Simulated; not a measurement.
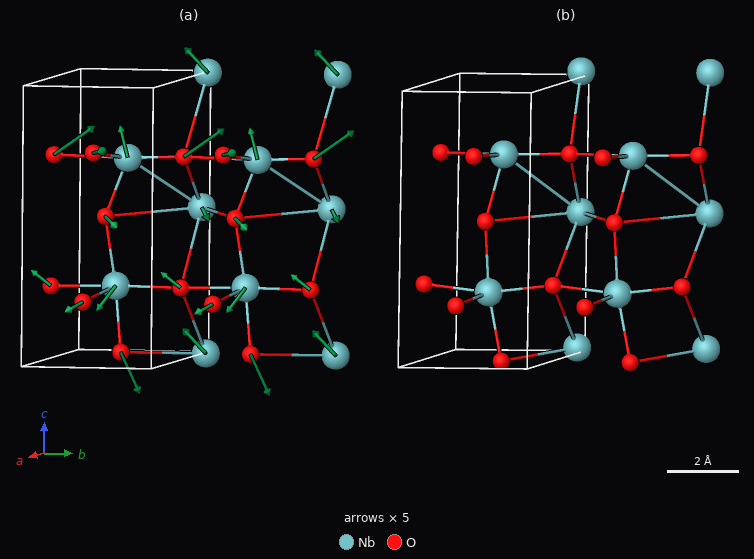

The structure of a crystal of Nb₂O₃ (a generated structure, set up in P1) (coarse preliminary run) before (left) and after (right) a relaxation, at one scale. The green arrows give the displacements (the part carried along by the change of the cell is left out), magnified 5 times.

A ball-and-stick model of the cell of the calculation, repeated 1 × 2 × 1 with one cell outlined, seen slightly off an axis.

These are results of DFT PBE, scalar-relativistic, plane waves, PAW, not measurements.

Input file:
```yaml
crystal:
  lattice:
    - [-4.1043015465, 0.0374212749, 0.0114527747]
    - [0.0114527747, -0.0702588769, -3.9795344977]
    - [0.0748425497, -7.971964634, -0.1405177538]
  atoms:
    - { symbol: Nb, position: [1.0252884062, 0.9898325503, 0.994985864], spin: 2.45 }
    - { symbol: Nb, position: [0.025364712, 0.9499577805, 0.5155041799], spin: 2.45 }
    - { symbol: Nb, position: [0.5116874024, 0.5922284189, 0.7183155842] }
    - { symbol: Nb, position: [0.4762056023, 0.4910208048, 0.259918538] }
    - { symbol: O, position: [0.9538229753, 0.522393114, 0.7621668249] }
    - { symbol: O, position: [0.986258318, 0.4634458481, 0.2330592566] }
    - { symbol: O, position: [0.5344225031, 0.4322795524, 0.5100152693] }
    - { symbol: O, position: [0.5480289566, 0.5646799296, 1.0280544636] }
    - { symbol: O, position: [0.4423782558, -0.0067254349, 0.7208260264] }
    - { symbol: O, position: [0.4965428682, 0.0008874362, 0.2571539931] }
basis:
  ecutwfc: 420
kpoints:
  mp_grid: { grid: [6, 6, 4] }
hamiltonian:
  xc: pbe
scf:
  occupations: { method: gaussian, width: 0.2 }
  lower_state_search: "off"
output:
  forces: true
  stress: true
  eigenvalues: true
  populations: true
magnetization:
  spin_polarized: true
relax:
  adjacent_minimum: "off"
  f_tol: 0.025
  max_steps: 60
  cell: { stress_tol: 0.25 }
```

Command:
```bash
dft run input.yaml --threads 1 --pin off --max-ram 2048MiB --backend cpu --events-out ev --progress --plain --runs-dir out
```

Summarise the run.

Answer. The run was cut off at its time limit before the relaxation converged, so the last structure is only a point on the way. Over 2 geometry steps the energy falls by 331 meV per atom. The largest force component goes from 11 to 2.5 eV/Å. Pressure: 11.85 GPa at the start and 2.65 GPa at the end. The atom that moves furthest relative to the cell is O9 (0.33 Å along [−3 2 1]). Largest moves by element: O 0.33 Å, Nb 0.26 Å. Cell: a 4.104 → 4.071 Å (−0.8 %), b 3.980 → 3.946 Å (−0.8 %), c 7.974 → 7.838 Å (−1.7 %), α 88.0° → 87.5°, β 91.1° → 91.9°, γ 90.3° → 90.9°. Volume −3.4 %. Some distances before and after: Nb3–O8 2.470 → 1.974 Å, Nb1–Nb4 3.649 → 3.247 Å, Nb1–O6 2.783 → 2.519 Å, Nb1–O5 2.781 → 3.041 Å. Bond angles that change, for instance: Nb1–O8–Nb3 82.3° → 95.7°, Nb3–O5–Nb3 155.5° → 168.8°, Nb3–O9–Nb3 163.0° → 149.8°. The space group stays P1 (No. 1).

Run time: the PBE cell relaxation behind this (10 atoms in its input) was stopped at its time limit after 5.1 min of wall time on one thread of Intel Xeon Platinum 8488C (Sapphire Rapids), with a peak memory of 0.96 GiB. The host was shared, and the program was a development build.
